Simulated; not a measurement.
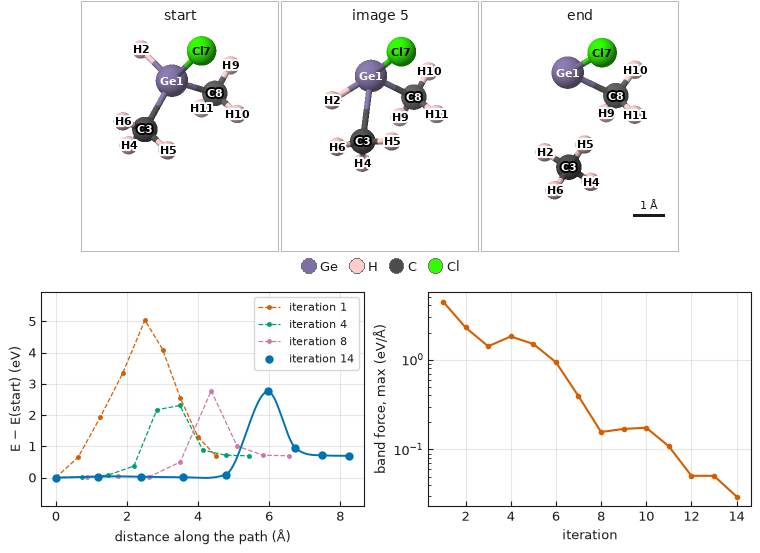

A nudged-elastic-band calculation for C2H7ClGe. Images are numbered from 0 (start) to 8 (end). The plot follows the band through its iterations. The picture is a ball-and-stick view, seen from a free direction.

All numbers below come from RKS B3LYP-D4/def2-SVP. Run with 7 movable images; climbing image; force threshold 0.05 eV/Å; iteration limit 60; starting path through a guess of the saddle point.

Q: Judge this run.

A: The run is converged, with reservations. The band converged in 14 iterations. The largest component of the band force went from 4.4 to 0.03 eV/Å. The climbing image converged on the top of the path. Its vibrational analysis gives one imaginary mode (1140i cm⁻¹), as a transition state must have. The first iteration put the highest image at 5.04 eV. Forward barrier 2.75 eV, backward barrier 2.06 eV, with image 5 at the top; the reaction energy is +0.70 eV.

The run took 2.4 min on 4 threads of Arm Neoverse V2, with other jobs on the host, peak memory 0.29 GiB.
